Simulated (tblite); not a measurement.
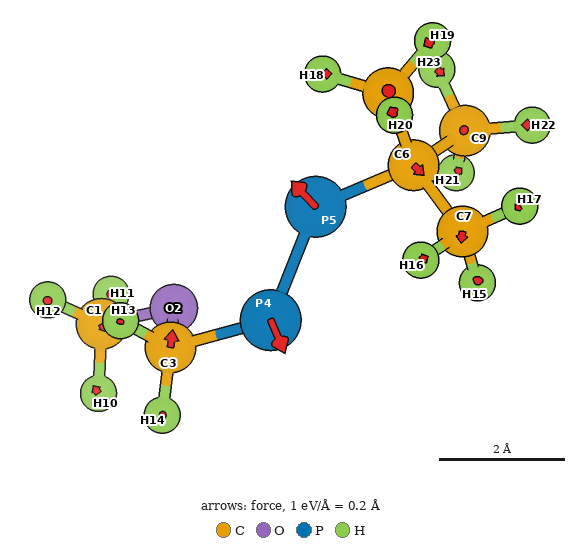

Starting geometry of C6H14OP2 with the computed forces as red arrows. Style: ball-and-stick. Shown from a free direction.

Method: GFN2-xTB geometry optimisation, gas phase (tblite). 

Question: What follows when this structure is relaxed?

Answer: It isn't relaxed: the largest force vector, on a P atom, is 3.78 eV/Å. The final displacements have little in common with the starting forces (cosine between the two patterns 0.18). The largest move after the best rigid fit is that of an H atom, 1.16 Å. Largest moves by element: H 1.16 Å, P 0.59 Å, O 0.47 Å, C 0.38 Å. Some distances before and after: O–P 3.298 → 2.613 Å, C–P 1.855 → 1.904 Å, P–P 1.984 → 2.028 Å, C–H 1.116 → 1.089 Å. Bond angles that change, for instance: P–P–C 124.5° → 100.8°, C–P–P 116.5° → 95.6°, O–C–H 105.7° → 111.2°. Among other motions, groups turn about C–P by about 40°, C–C by about 40°, C–P by about 35°. Over 111 geometry steps the energy falls by 32.1 kcal/mol. Cost: 1.2 s on 1 thread of Arm Neoverse V1 (shared host).
